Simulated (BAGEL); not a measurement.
# BHBr (SMILES [BH]Br): CASPT2(11,9)/6-31G(d) (density fitting with qzvpp-jkfit, spherical functions)

Aim: the energy change on altering one bond length of BHBr at CASPT2(11,9)/6-31G* (density fitting with qzvpp-jkfit, spherical functions), from 2 runs. 

The results are computed with BAGEL 1.2.2.

24 further runs of the same task are left out: 24 set aside as unsound or not needed.

### 1 The structure to begin with

The species is BHBr (3 atoms), meant as a doublet with charge 0. SMILES: `[BH]Br`. The shape is that of a PBE0-D4/def2-TZVP optimisation.

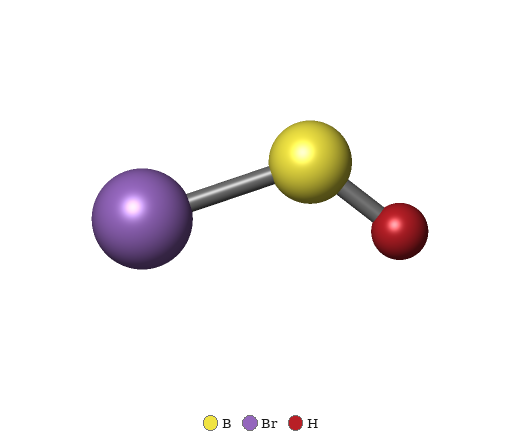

Viewed from a chosen angle; boron yellow, bromine purple, hydrogen red.

### 2 A single-point energy at CASPT2(11,9)/6-31G(d) (density fitting with qzvpp-jkfit, spherical functions)

Contents of caspt2.json:

```json
{ "bagel": [

{
  "title": "molecule",
  "basis": "6-31gs.json",
  "df_basis": "qzvpp-jkfit",
  "angstrom": true,
  "geometry": [
    { "atom": "B", "xyz": [   -0.094500,   -0.523000,   -0.115700 ] },
    { "atom": "Br", "xyz": [    1.181000,    0.563200,    0.709800 ] },
    { "atom": "H", "xyz": [   -1.097400,   -0.105000,   -0.607300 ] }
  ]
},
{
  "title": "hf",
  "charge": 1
},
{
  "title": "casscf",
  "nstate": 1,
  "nact": 9,
  "nclosed": 15,
  "nspin": 1,
  "maxiter": 200,
  "natocc": true
},
{
  "title": "print",
  "file": "orbitals.molden",
  "orbitals": true
},
{
  "title": "smith",
  "method": "caspt2",
  "ms": true,
  "xms": true,
  "sssr": true,
  "shift": 0.0,
  "ncore": 10
}

]}
```

The basis set 6-31G* is read from a file made from the Basis Set Exchange's data (not shown).

Started as:

```bash
$ BAGEL_NUM_THREADS=1 BAGEL caspt2.json > caspt2.out
```

The log of the run:

```text
* using 1 threads per process

  ===============================================================
  ===============================================================

  *** Geometry ***

  { "atom" : "B", "xyz" : [     -0.178579,     -0.988327,     -0.218641 ] },
  { "atom" : "Br", "xyz" : [      2.231767,      1.064294,      1.341328 ] },
  { "atom" : "H", "xyz" : [     -2.073785,     -0.198421,     -1.147631 ] },

  Number of auxiliary basis functions:      359

  Since a DF basis is specified, we compute 2- and 3-index integrals:
    o Being stored without compression. Storage requirement is 0.007 GB

  Number of basis functions:       48
  Number of electrons      :       41

    * METHOD: MOLECULE                             0.16

  *** RHF ***

  === Nuclear Repulsion ===
    58.6237283535

      * DIIS with orbital gradients will be used.

  === RHF iteration (6-31gs.json) ===
      0      -2596.94297516          0.01458080           0.02
      1      -2596.99460464          0.00803982           0.02
      2      -2597.01013713          0.00202444           0.02
      3      -2597.01136166          0.00061048           0.02
      4      -2597.01144871          0.00017767           0.02
      5      -2597.01147143          0.00006417           0.02
      6      -2597.01147485          0.00002097           0.02
      7      -2597.01147519          0.00000510           0.02
      8      -2597.01147521          0.00000187           0.02
      9      -2597.01147521          0.00000076           0.02
     10      -2597.01147521          0.00000026           0.02
     11      -2597.01147521          0.00000010           0.02
     12      -2597.01147521          0.00000003           0.02
     13      -2597.01147521          0.00000001           0.02
     14      -2597.01147521          0.00000001           0.02
    * SCF iteration converged.

    * Permanent dipole moment:
           (    1.407075,     1.284402,     0.921321) a.u.

    * METHOD: HF                                   0.51

  ---------------------------
      CASSCF calculation
  ---------------------------

    * nstate   :      1
    * nclosed  :     15
    * nact     :      9
    * nvirt    :     24
  === CASSCF iteration (6-31gs.json) ===

    * Using the second-order algorithm

      0  0     -2597.33729616     1.18e-02      0.23

      1  0     -2597.36629387     1.25e-03      0.22

      2  0     -2597.37191240     4.17e-04      0.22

      3  0     -2597.37290684     3.11e-04      0.22

      4  0     -2597.37329736     2.51e-04      0.21

      5  0     -2597.37345674     1.84e-04      0.22

      6  0     -2597.37351918     1.24e-04      0.22

      7  0     -2597.37354258     7.96e-05      0.21

      8  0     -2597.37355106     4.92e-05      0.22

      9  0     -2597.37355405     2.97e-05      0.22

     10  0     -2597.37355510     1.77e-05      0.22

     11  0     -2597.37355546     1.05e-05      0.22

     12  0     -2597.37355558     6.16e-06      0.22

     13  0     -2597.37355563     3.61e-06      0.21

     14  0     -2597.37355564     2.11e-06      0.21

     15  0     -2597.37355565     1.24e-06      0.21

     16  0     -2597.37355565     7.23e-07      0.22

     17  0     -2597.37355565     4.22e-07      0.22

     18  0     -2597.37355565     2.47e-07      0.22

     19  0     -2597.37355565     1.44e-07      0.21

     20  0     -2597.37355565     8.43e-08      0.23

     21  0     -2597.37355565     4.92e-08      0.21

     22  0     -2597.37355565     2.88e-08      0.21

     23  0     -2597.37355565     1.68e-08      0.21

     24  0     -2597.37355565     9.82e-09      0.21

    * Second-order optimization converged. *

     guess   0:   closed 11111....            open .....1...

  === FCI iteration ===

      0  0     -2597.32230601     2.75e-03      0.01
      1  0     -2597.36958608     8.88e-04      0.01
      2  0     -2597.37318357     2.80e-04      0.01
      3  0     -2597.37353359     6.74e-05      0.01
      4  0     -2597.37355396     1.83e-05      0.01
      5  0     -2597.37355548     5.38e-06      0.01
      6  0     -2597.37355563     1.48e-06      0.01
      7  0     -2597.37355565     5.17e-07      0.01
      8  0     -2597.37355565     1.86e-07      0.01
      9  0     -2597.37355565     5.36e-08      0.01
     10  0     -2597.37355565     1.42e-08      0.01
     11  0     -2597.37355565     3.62e-09      0.01
     12  0     -2597.37355565     1.01e-09      0.01
     13  0     -2597.37355565     2.78e-10      0.01
     14  0 *   -2597.37355565     7.98e-11      0.01

     * ci vector, state   0, <S^2> = 0.7500
       22222a...     0.9827950326
       222.2a..2     0.0694611509
       2222.a2..     0.0694432726
       22.22a.2.     0.0534284512

    * METHOD: CASSCF                               5.54

    * METHOD: PRINT                                0.01

  === SMITH program ===

    * freezing 10 orbitals

    * Approximate memory requirement for SMITH calulation per MPI process:
      o Storage requirement for T-amplitude, lambda, and residual is 0.00 GB
      o Storage requirement for MO integrals is 0.00 GB
    * Calculating and saving rdm4f

    * Zeroth order energy : state  0       -6.2850248553

    * CASPT2 iteration is performed using redundant basis

      ---- iteration ----

        0    -0.26469366     0.00684388      0.23
        1    -0.26588550     0.00089301      0.22
        2    -0.26592370     0.00012279      0.23
        3    -0.26592427     0.00001667      0.23
        4    -0.26592429     0.00000304      0.23
        5    -0.26592429     0.00000041      0.23

      -------------------

    * CASPT2 energy : state  0    -2597.6394799388
        reference weight              0.9389205721

    * METHOD: SMITH                                5.34

  ===============================================================
```

It took 12 s on 1 thread of Intel Xeon Platinum 8259CL at 2.50GHz (Skylake/Cascade Lake), shared host; peak memory 0.87 GiB.

### 3 The distorted shape at the same level

Contents of caspt2.json:

```json
{ "bagel": [

{
  "title": "molecule",
  "basis": "6-31gs.json",
  "df_basis": "qzvpp-jkfit",
  "angstrom": "true",
  "geometry": [
    { "atom": "B", "xyz": [      -0.477172,      -0.848879,      -0.363364 ] },
    { "atom": "Br", "xyz": [       1.181000,       0.563200,       0.709800 ] },
    { "atom": "H", "xyz": [      -1.480072,      -0.430879,      -0.854964 ] }
  ]
},

{ "title": "hf", "charge": 1 },

{ "title": "casscf", "nstate": 1, "nact": 9, "nclosed": 15, "nspin": 1, "maxiter": 200, "natocc": "true" },

{ "title": "print", "file": "orbitals.molden", "orbitals": "true" },

{ "title": "smith", "method": "caspt2", "ms": "true", "xms": "true", "sssr": "true", "shift": 0.0, "ncore": 10 }

]}
```

The basis set 6-31G* is read from a file made from the Basis Set Exchange's data (not shown).

Started as:

```bash
$ BAGEL_NUM_THREADS=1 BAGEL caspt2.json > caspt2.out
```

The log of the run:

```text
* using 1 threads per process

  ===============================================================
  ===============================================================

  *** Geometry ***

  { "atom" : "B", "xyz" : [     -0.901724,     -1.604149,     -0.686658 ] },
  { "atom" : "Br", "xyz" : [      2.231767,      1.064294,      1.341328 ] },
  { "atom" : "H", "xyz" : [     -2.796931,     -0.814243,     -1.615648 ] },

  Number of auxiliary basis functions:      359

  Since a DF basis is specified, we compute 2- and 3-index integrals:
    o Being stored without compression. Storage requirement is 0.007 GB

  Number of basis functions:       48
  Number of electrons      :       41

    * METHOD: MOLECULE                             0.15

  *** RHF ***

  === Nuclear Repulsion ===
    46.0704031291

      * DIIS with orbital gradients will be used.

  === RHF iteration (6-31gs.json) ===
      0      -2596.74878355          0.01894621           0.02
      1      -2596.75985382          0.02361057           0.02
      2      -2596.90474662          0.00332191           0.02
      3      -2596.91262276          0.00143857           0.02
      4      -2596.91448781          0.00070290           0.02
      5      -2596.91509460          0.00031332           0.02
      6      -2596.91519217          0.00010115           0.02
      7      -2596.91520329          0.00004459           0.02
      8      -2596.91520706          0.00002429           0.03
      9      -2596.91520842          0.00001399           0.03
     10      -2596.91520879          0.00000834           0.03
     11      -2596.91520894          0.00000348           0.02
     12      -2596.91520896          0.00000101           0.03
     13      -2596.91520896          0.00000034           0.03
     14      -2596.91520896          0.00000018           0.03
     15      -2596.91520896          0.00000011           0.02
     16      -2596.91520896          0.00000006           0.02
     17      -2596.91520896          0.00000003           0.02
     18      -2596.91520896          0.00000002           0.02
     19      -2596.91520896          0.00000001           0.02
    * SCF iteration converged.

    * Permanent dipole moment:
           (    2.198184,     1.840798,     1.418802) a.u.

    * METHOD: HF                                   0.69

  ---------------------------
      CASSCF calculation
  ---------------------------

    * nstate   :      1
    * nclosed  :     15
    * nact     :      9
    * nvirt    :     24
  === CASSCF iteration (6-31gs.json) ===

    * Using the second-order algorithm

      0  0     -2597.29493247     1.20e-02      0.32

      1  0     -2597.31965453     1.12e-03      0.29

      2  0     -2597.32349438     3.89e-04      0.27

      3  0     -2597.32379342     1.51e-04      0.29

      4  0     -2597.32384773     7.11e-05      0.28

      5  0     -2597.32386641     4.37e-05      0.29

      6  0     -2597.32387555     3.14e-05      0.27

      7  0     -2597.32388071     2.40e-05      0.27

      8  0     -2597.32388383     1.90e-05      0.28

      9  0     -2597.32388581     1.53e-05      0.27

     10  0     -2597.32388711     1.25e-05      0.26

     11  0     -2597.32388799     1.04e-05      0.27

     12  0     -2597.32388860     8.68e-06      0.25

     13  0     -2597.32388903     7.33e-06      0.27

     14  0     -2597.32388933     6.23e-06      0.39

     15  0     -2597.32388956     5.32e-06      0.29

     16  0     -2597.32388972     4.57e-06      0.26

     17  0     -2597.32388984     3.94e-06      0.26

     18  0     -2597.32388993     3.41e-06      0.27

     19  0     -2597.32389000     2.96e-06      0.29

     20  0     -2597.32389005     2.58e-06      0.27

     21  0     -2597.32389009     2.25e-06      0.27

     22  0     -2597.32389012     1.97e-06      0.26

     23  0     -2597.32389014     1.72e-06      0.27

     24  0     -2597.32389016     1.51e-06      0.27

     25  0     -2597.32389017     1.33e-06      0.26

     26  0     -2597.32389018     1.17e-06      0.27

     27  0     -2597.32389019     1.03e-06      0.27

     28  0     -2597.32389019     9.05e-07      0.26

     29  0     -2597.32389020     7.98e-07      0.26

     30  0     -2597.32389020     7.04e-07      0.25

     31  0     -2597.32389021     6.22e-07      0.25

     32  0     -2597.32389021     5.49e-07      0.25

     33  0     -2597.32389021     4.86e-07      0.25

     34  0     -2597.32389021     4.29e-07      0.25

     35  0     -2597.32389021     3.80e-07      0.27

     36  0     -2597.32389021     3.36e-07      0.26

     37  0     -2597.32389021     2.97e-07      0.30

     38  0     -2597.32389021     2.63e-07      0.25

     39  0     -2597.32389022     2.33e-07      0.27

     40  0     -2597.32389022     2.06e-07      0.26

     41  0     -2597.32389022     1.83e-07      0.25

     42  0     -2597.32389022     1.62e-07      0.25

     43  0     -2597.32389022     1.44e-07      0.26

     44  0     -2597.32389022     1.27e-07      0.26

     45  0     -2597.32389022     1.13e-07      0.27

     46  0     -2597.32389022     9.99e-08      0.27

     47  0     -2597.32389022     8.86e-08      0.27

     48  0     -2597.32389022     7.85e-08      0.27

     49  0     -2597.32389022     6.96e-08      0.28

     50  0     -2597.32389022     6.17e-08      0.26

     51  0     -2597.32389022     5.47e-08      0.25

     52  0     -2597.32389022     4.85e-08      0.24

     53  0     -2597.32389022     4.31e-08      0.25

     54  0     -2597.32389022     3.82e-08      0.25

     55  0     -2597.32389022     3.39e-08      0.25

     56  0     -2597.32389022     3.00e-08      0.25

     57  0     -2597.32389022     2.66e-08      0.24

     58  0     -2597.32389022     2.36e-08      0.24

     59  0     -2597.32389022     2.09e-08      0.24

     60  0     -2597.32389022     1.86e-08      0.24

     61  0     -2597.32389022     1.65e-08      0.24

     62  0     -2597.32389022     1.46e-08      0.25

     63  0     -2597.32389022     1.30e-08      0.24

     64  0     -2597.32389022     1.15e-08      0.23

     65  0     -2597.32389022     1.02e-08      0.23

     66  0     -2597.32389022     9.05e-09      0.23

    * Second-order optimization converged. *

     guess   0:   closed 11111....            open .....1...

  === FCI iteration ===

      0  0     -2597.27046985     2.40e-03      0.01
      1  0     -2597.31409589     1.13e-03      0.01
      2  0     -2597.32266544     4.21e-04      0.01
      3  0     -2597.32367497     1.76e-04      0.01
      4  0     -2597.32385382     6.18e-05      0.01
      5  0     -2597.32388356     2.82e-05      0.01
      6  0     -2597.32388890     1.17e-05      0.01
      7  0     -2597.32388997     5.20e-06      0.01
      8  0     -2597.32389017     2.29e-06      0.01
      9  0     -2597.32389021     1.03e-06      0.01
     10  0     -2597.32389021     4.81e-07      0.01
     11  0     -2597.32389022     1.86e-07      0.01
     12  0     -2597.32389022     7.05e-08      0.01
     13  0     -2597.32389022     2.98e-08      0.01
     14  0     -2597.32389022     1.03e-08      0.01
     15  0     -2597.32389022     3.36e-09      0.01
     16  0     -2597.32389022     1.16e-09      0.01
     17  0     -2597.32389022     4.30e-10      0.01
     18  0     -2597.32389022     1.68e-10      0.01
     19  0 *   -2597.32389022     6.85e-11      0.01

     * ci vector, state   0, <S^2> = 0.7500
       22222a...    -0.9713253674
       2222.a2..    -0.1227727130
       222.2a..2    -0.0745484518
       2222.2a..     0.0646967037
       22b2aaba.    -0.0555453953

    * METHOD: CASSCF                              17.87

    * METHOD: PRINT                                0.01

  === SMITH program ===

    * freezing 10 orbitals

    * Approximate memory requirement for SMITH calulation per MPI process:
      o Storage requirement for T-amplitude, lambda, and residual is 0.00 GB
      o Storage requirement for MO integrals is 0.00 GB
    * Calculating and saving rdm4f

    * Zeroth order energy : state  0       -5.9390652848

    * CASPT2 iteration is performed using redundant basis

      ---- iteration ----

        0    -0.26661669     0.00493835      0.22
        1    -0.26727993     0.00056305      0.22
        2    -0.26729471     0.00008381      0.23
        3    -0.26729495     0.00001057      0.23
        4    -0.26729495     0.00000154      0.23
        5    -0.26729495     0.00000021      0.22

      -------------------

    * CASPT2 energy : state  0    -2597.5911851714
        reference weight              0.9365752468

    * METHOD: SMITH                                5.19

  ===============================================================
```

It took 24 s on 1 thread of Intel Xeon Platinum 8259CL at 2.50GHz (Skylake/Cascade Lake), shared host; peak memory 0.87 GiB.

### 4 What came out

At CASPT2(11,9)/6-31G* (density fitting with qzvpp-jkfit, spherical functions), 10 core orbitals frozen:

| quantity | value |
| --- | --- |
| first shape: total energy | -2597.63948 Eh |
| distorted shape: total energy | -2597.59119 Eh |
| energy change with the B1–Br2 bond stretched from 1.868 to 2.428 Å | 1.314 eV |

In words: With the B1–Br2 bond stretched from 1.868 to 2.428 Å the energy rises by 1.31 eV (127 kJ/mol). The first shape isn't relaxed at this level, so the change isn't measured from a minimum.
